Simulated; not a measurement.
```yaml
atoms:
  - { symbol: H, position_ang: [0.3259, -0.0067, 0.6942] }
  - { symbol: C, position_ang: [-0.0011, -1.3633, -0.0747] }
  - { symbol: Si, position_ang: [-0.6971, -0.7239, -1.6665] }
  - { symbol: Si, position_ang: [0.5970, 1.3698, 1.4474] }
  - { symbol: Cl, position_ang: [2.3984, 1.3303, 2.4021] }
  - { symbol: Cl, position_ang: [-0.8778, 1.7104, 2.8132] }
  - { symbol: Cl, position_ang: [0.5978, 2.8730, 0.0691] }
  - { symbol: H, position_ang: [0.9995, -1.7878, -0.0467] }
  - { symbol: H, position_ang: [-0.6669, -1.7798, 0.6781] }
  - { symbol: H, position_ang: [0.3625, -0.0107, -2.4253] }
  - { symbol: H, position_ang: [-1.8108, 0.2185, -1.3779] }
  - { symbol: H, position_ang: [-1.2273, -1.8298, -2.5130] }
```

A transition-state structure; geometry: PBE0-D4/def2-TZVP.

Computed with UKS PBE0-D4/def2-TZVPP.

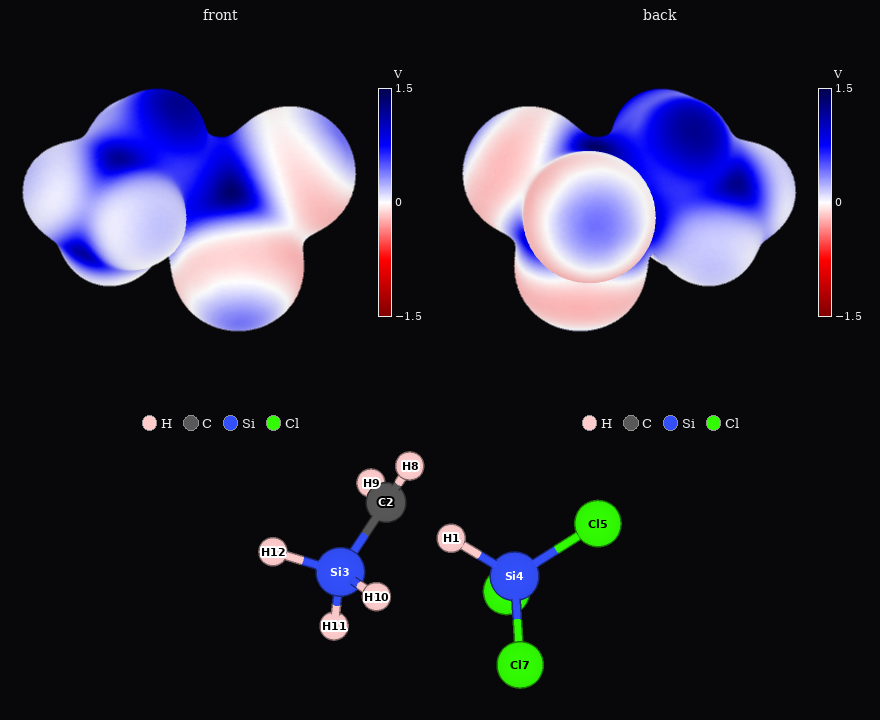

Cl₃HSi···CH₅Si (doublet). The molecular electrostatic potential painted on the density surface at 0.002 e/bohr³, seen from the front and from behind; red is negative and blue positive. The bare structure is drawn below in the same view.

Describe the electrostatic potential map.

Answer. The most negative region (about −0.2 V) lies over Cl5, Cl6 and Cl7, the most positive (about +1.3 V, or +30 kcal/mol for a unit charge) over Si3, Si4, H8 and H9. Cl5 shows a σ-hole: about +0.4 V, or +9 kcal/mol for a unit charge at the tip opposite its bond, against about −0.1 V on its flanks. Cl6 shows a σ-hole: about +0.4 V, or +9 kcal/mol for a unit charge at the tip opposite its bond, against about −0.1 V on its flanks. Cl7 shows a σ-hole: about +0.4 V, or +9 kcal/mol for a unit charge at the tip opposite its bond, against about −0.1 V on its flanks.

Run time: the PBE0-D4/def2-TZVPP run behind this (12 atoms in its input) took 4.8 s on one NVIDIA H100 GPU, with 4 threads of AMD EPYC 7R13. Launch command: `dft run in.yaml --threads 4 --pin off --events-out ev --progress --plain --max-ram 66560MiB --backend cuda --devices 0, --max-vram 37GiB`. The host and GPU were shared with other jobs. The program was a development build.
